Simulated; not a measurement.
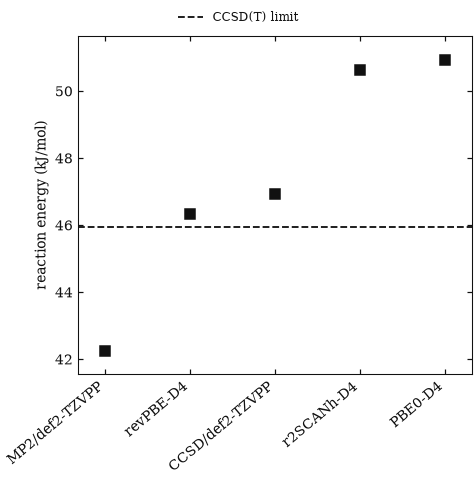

Electronic reaction energy of SnHCl₃ ([Cl][SnH]([Cl])[Cl]) + CH₆FNSi (CN[SiH2]F) → CH₅Cl₂NSn (C[NH][SnH]([Cl])[Cl]) + SiH₂ClF (F[SiH2]Cl) (SMILES in brackets) at several levels (functionals in def2-TZVPP unless a basis is named), isolated molecules at PBE0-D4 triple-zeta geometries, minima by their frequencies, no zero-point or thermal terms. The line is frozen-core CCSD(T) at the basis limit (MP2 extrapolated from triple and quadruple zeta, plus CCSD(T) less MP2 in a smaller set). The distance of MP2/def2-TZVPP and CCSD/def2-TZVPP to the limit includes basis error. Core potentials past Kr.

**Which level comes closest to the line (CCSD(T) limit), and which misses most?**

Closest revPBE-D4 (46.3 kJ/mol), against 45.9 kJ/mol; farthest PBE0-D4 (50.9 kJ/mol).

**Give the values.**

| level | kJ/mol | less CCSD(T) limit |
| --- | --- | --- |
| MP2/def2-TZVPP | 42.2 | −3.7 |
| revPBE-D4 | 46.3 | 0.4 |
| CCSD/def2-TZVPP | 46.9 | 1.0 |
| r2SCANh-D4 | 50.6 | 4.7 |
| PBE0-D4 | 50.9 | 5.0 |
| CCSD(T) limit | 45.9 | 0.0 |

Caveats: outer-core shells are correlated without core-valence functions, which makes the correlated values less sure; spin-orbit coupling is left out, and with Sn it can shift these values; one conformer of each flexible molecule.
